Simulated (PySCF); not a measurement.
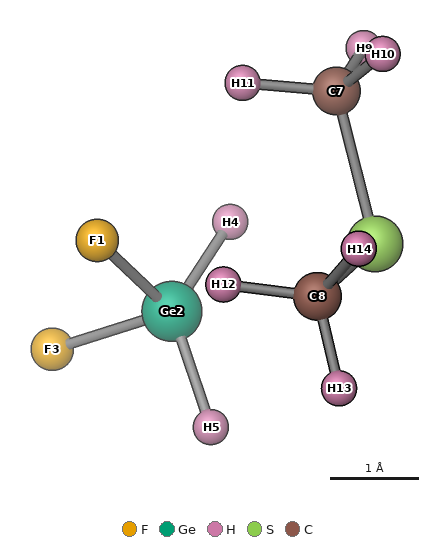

Figure 1. The input geometry (ball-and-stick view, seen at a tilt; atoms are numbered from 1 in the order of the input). Sticks mark near contacts. Bond lengths as drawn: C–H 1.08 to 1.09 Å, C–S 1.81 Å, F–Ge 1.74 Å and Ge–H 1.49 Å.

## Geometry relaxation, with input and output: C₂H₈F₂GeS

C₂H₈F₂GeS, SMILES CSC.[F][GeH2][F], computed with PBE0-D3(BJ)/ma-def2-SVP geometry optimisation, gas phase (PySCF 2.14.0).

## The program's output
```
step   0  E = -2754.70342970  max force = 0.014303
step   1  E = -2754.70588008  max force = 0.010522
step   2  E = -2754.70674811  max force = 0.004870
step   3  E = -2754.70681741  max force = 0.001629
step   4  E = -2754.70683006  max force = 0.000320
optimisation converged
```

## Trajectory as extended XYZ (Å, eV, eV/Å), 5 frames, from step=0 to step=4
```
14
Properties=species:S:1:pos:R:3:forces:R:3 step=0 energy=-74959.29840
F    -1.4467    0.4323    0.9853   -0.5582   0.0113   0.2564
Ge   -0.0669   -0.1712    0.1138   -0.1703   0.2711   0.1803
F     0.9662    1.2237    0.2762    0.4797   0.5016   0.0180
H     0.6326   -1.1659    0.9694    0.3490  -0.6377   0.2478
H    -0.3835   -0.1488   -1.3387   -0.0792  -0.2004  -0.7355
S    -1.8619   -2.5493   -0.1328   -0.1044   0.0875   0.0917
C    -2.2561   -2.6837    1.6317    0.0927   0.0826  -0.6934
C    -3.3457   -1.6679   -0.6890    0.5649  -0.3087   0.2623
H    -1.4156   -3.1740    2.1116    0.3294  -0.2159   0.2499
H    -3.1521   -3.2856    1.7493   -0.3516  -0.2775   0.1524
H    -2.4004   -1.6909    2.0480   -0.0430   0.4035   0.2362
H    -3.3877   -0.6903   -0.2171   -0.0621   0.4267   0.1695
H    -3.2703   -1.5623   -1.7663   -0.0233   0.0562  -0.4557
H    -4.2217   -2.2569   -0.4343   -0.4236  -0.2004   0.0201
14
Properties=species:S:1:pos:R:3:forces:R:3 step=1 energy=-74959.36507
F    -1.4388    0.3482    0.9622    0.5411  -0.0690  -0.2976
Ge   -0.0020   -0.2097    0.0732    0.0106   0.2865   0.1759
F     1.0787    1.2060    0.2360   -0.4512  -0.4920  -0.0259
H     0.7287   -1.3119    0.8623   -0.1312   0.2253  -0.1042
H    -0.2750   -0.2873   -1.4398    0.0154   0.0727   0.2699
S    -1.9256   -2.5193   -0.0961    0.0351  -0.0327  -0.0344
C    -2.2973   -2.6427    1.6631   -0.0299  -0.0080   0.0649
C    -3.3817   -1.6187   -0.6601   -0.0713   0.0120  -0.0075
H    -1.4437   -3.1387    2.1483   -0.0289   0.0171  -0.0284
H    -3.1986   -3.2540    1.8224    0.0336   0.0147   0.0034
H    -2.4324   -1.6412    2.0986    0.0207  -0.0231  -0.0214
H    -3.4355   -0.6308   -0.1785    0.0173  -0.0258  -0.0099
H    -3.2932   -1.4933   -1.7491    0.0106  -0.0022   0.0412
H    -4.2931   -2.1974   -0.4450    0.0280   0.0245  -0.0259
14
Properties=species:S:1:pos:R:3:forces:R:3 step=2 energy=-74959.38870
F    -1.4072    0.3681    0.9501   -0.1307   0.0448   0.0814
Ge   -0.0053   -0.2117    0.0799    0.0916  -0.2504  -0.1608
F     1.0491    1.1824    0.2475    0.0907   0.1038   0.0135
H     0.7127   -1.3125    0.8629   -0.0499   0.0743  -0.0213
H    -0.2867   -0.2873   -1.4215    0.0026   0.0263   0.0850
S    -1.9338   -2.5371   -0.1010    0.0259  -0.0008  -0.0119
C    -2.2953   -2.6445    1.6620   -0.0237  -0.0168   0.0624
C    -3.3786   -1.6169   -0.6634   -0.0693   0.0106  -0.0160
H    -1.4413   -3.1439    2.1433   -0.0322   0.0218  -0.0274
H    -3.1992   -3.2485    1.8347    0.0319   0.0279   0.0004
H    -2.4176   -1.6385    2.0916    0.0118  -0.0358  -0.0204
H    -3.4240   -0.6319   -0.1741    0.0103  -0.0360  -0.0175
H    -3.2808   -1.4827   -1.7509    0.0089   0.0019   0.0466
H    -4.2987   -2.1869   -0.4617    0.0319   0.0286  -0.0139
14
Properties=species:S:1:pos:R:3:forces:R:3 step=3 energy=-74959.39058
F    -1.4054    0.3638    0.9554    0.0277  -0.0193  -0.0166
Ge   -0.0020   -0.2291    0.0791   -0.0437   0.0838   0.0499
F     1.0674    1.1621    0.2467   -0.0007  -0.0145  -0.0032
H     0.7039   -1.3171    0.8756    0.0158  -0.0417   0.0111
H    -0.2936   -0.2817   -1.4137   -0.0021  -0.0149  -0.0420
S    -1.9384   -2.5399   -0.1035   -0.0041   0.0083   0.0060
C    -2.3011   -2.6452    1.6607    0.0039   0.0002  -0.0160
C    -3.3772   -1.6078   -0.6663    0.0087  -0.0144   0.0054
H    -1.4503   -3.1493    2.1390    0.0046  -0.0059   0.0041
H    -3.2080   -3.2415    1.8340   -0.0103  -0.0040   0.0041
H    -2.4147   -1.6387    2.0879    0.0040   0.0093   0.0031
H    -3.4170   -0.6275   -0.1705    0.0038   0.0083   0.0052
H    -3.2708   -1.4662   -1.7504    0.0038   0.0068  -0.0071
H    -4.3000   -2.1730   -0.4737   -0.0114  -0.0020  -0.0040
14
Properties=species:S:1:pos:R:3:forces:R:3 step=4 energy=-74959.39092
F    -1.3931    0.3555    0.9580    0.0030   0.0033  -0.0010
Ge    0.0054   -0.2404    0.0794    0.0047   0.0164   0.0111
F     1.0827    1.1444    0.2473   -0.0072  -0.0127  -0.0021
H     0.7069   -1.3378    0.8708    0.0008  -0.0093   0.0005
H    -0.2844   -0.2961   -1.4156   -0.0031  -0.0005  -0.0071
S    -1.9479   -2.5390   -0.1029    0.0002   0.0026   0.0008
C    -2.3109   -2.6427    1.6612    0.0017   0.0007  -0.0057
C    -3.3784   -1.5949   -0.6661    0.0004  -0.0089   0.0027
H    -1.4630   -3.1526    2.1388    0.0004  -0.0041   0.0015
H    -3.2218   -3.2330    1.8356   -0.0052   0.0003   0.0006
H    -2.4169   -1.6355    2.0889    0.0034   0.0032   0.0012
H    -3.4141   -0.6172   -0.1646    0.0028   0.0025   0.0028
H    -3.2657   -1.4468   -1.7488    0.0029   0.0047  -0.0024
H    -4.3062   -2.1553   -0.4819   -0.0049   0.0017  -0.0030
```

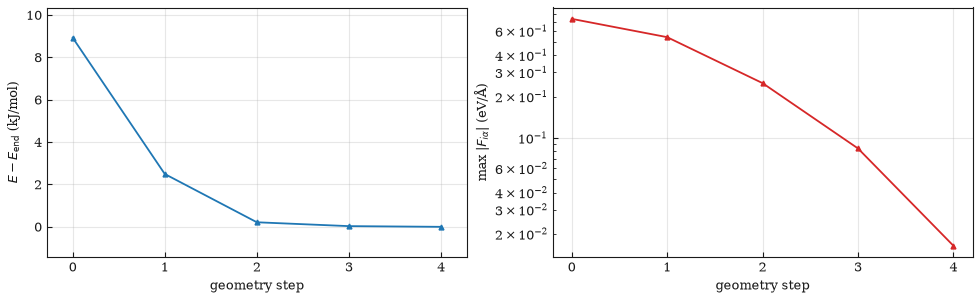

Figure 2. Progress of the relaxation, step by step (steps are counted from 0).

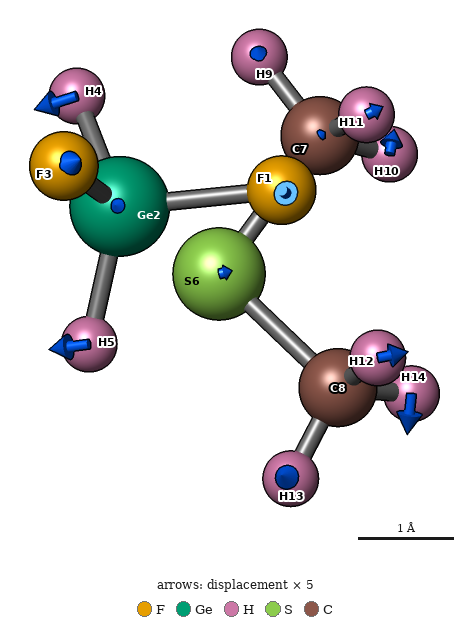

Figure 3. The starting structure with the displacements as blue arrows, magnified 5 times (ball-and-stick view, seen at a tilt). The two geometries are laid on each other by the best rigid fit. After 4 geometry steps the energy has fallen by 8.93 kJ/mol. The largest force component goes from 0.74 to 0.016 eV/Å. The largest move after the best rigid fit is that of H4, 0.10 Å. Largest moves by element: H 0.10 Å, F 0.08 Å, S 0.03 Å, Ge 0.03 Å, C 0.02 Å. Among the contacts that change: Ge2–H4 1.487 → 1.524 Å, F1–Ge2 1.740 → 1.756 Å, C7–H9 1.085 → 1.099 Å, C7–H10 1.086 → 1.099 Å. Among the angles that change: H4–Ge2–H5 132.3° → 124.8°, F1–Ge2–H4 108.5° → 110.6°. (Atoms are counted from 1 in the order of the input.)

This output came from the following input.

## The input
```
{"job": {"xc": "PBE0", "basis": "ma-def2-SVP", "d3": "d3bj", "grid": 1, "kind": "geom"}, "charge": 0, "multiplicity": 1}
F     -1.446722     0.432288     0.985349
Ge    -0.066943    -0.171230     0.113831
F      0.966161     1.223747     0.276204
H      0.632595    -1.165930     0.969374
H     -0.383503    -0.148832    -1.338660
S     -1.861897    -2.549285    -0.132842
C     -2.256069    -2.683680     1.631659
C     -3.345703    -1.667944    -0.688996
H     -1.415562    -3.174019     2.111559
H     -3.152102    -3.285574     1.749265
H     -2.400387    -1.690948     2.047952
H     -3.387727    -0.690310    -0.217117
H     -3.270304    -1.562334    -1.766340
H     -4.221694    -2.256912    -0.434265
```

The first line tells a small driver script what to run in PySCF; the rest is the geometry in Å.

Launched with:
```bash
OMP_NUM_THREADS=1 python <driver script> task.json out
```

## Summary

```tsv
quantity	value
outcome	converged
total energy	−2754.706830 hartree
dipole moment	4.02 D
point group	C1
hardware	1 CPU thread, shared host
wall time	73 s
peak memory	0.67 GiB
```

Hardware: one thread of Arm Neoverse V1. The machine was shared with other jobs.
